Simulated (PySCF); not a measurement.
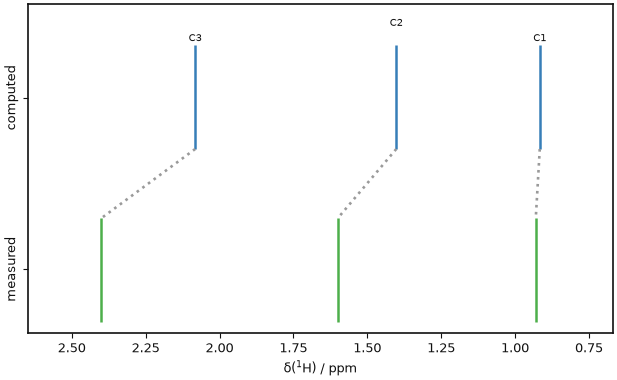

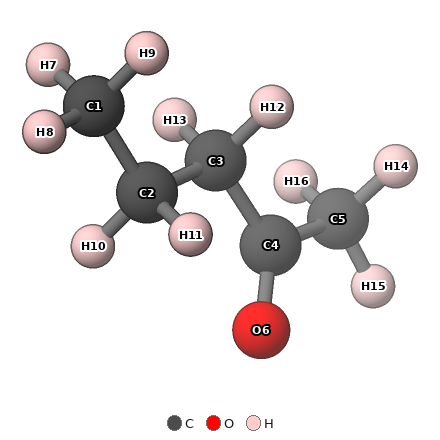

¹H shifts of C₅H₁₀O, SMILES CCCC(C)=O against TMS: GIAO PBE0/pcSseg-1 (PySCF) for one gas-phase conformer (PBE0-D3(BJ)/def2-SVP, like atoms averaged; labels name one atom bearing the H of each set) above, published measurements (solution) below; dotted lines join the same nuclei. Only nuclei with a measured value are shown, one named for each set of like atoms.

How well does the calculation match?

Mean error −0.18 ppm, mean absolute error 0.18 ppm; the largest is −0.32 ppm, for H on C3.

Give the values.

| nucleus | computed | measured |
| --- | --- | --- |
| H on C3 | 2.08 | 2.40 |
| H on C2 | 1.40 | 1.60 |
| H on C1 | 0.92 | 0.93 |

Time and hardware: the PBE0/pcSseg-1 NMR shielding run behind this (16 atoms in its input) needed 27 s (wall time) on one thread (processor not recorded).
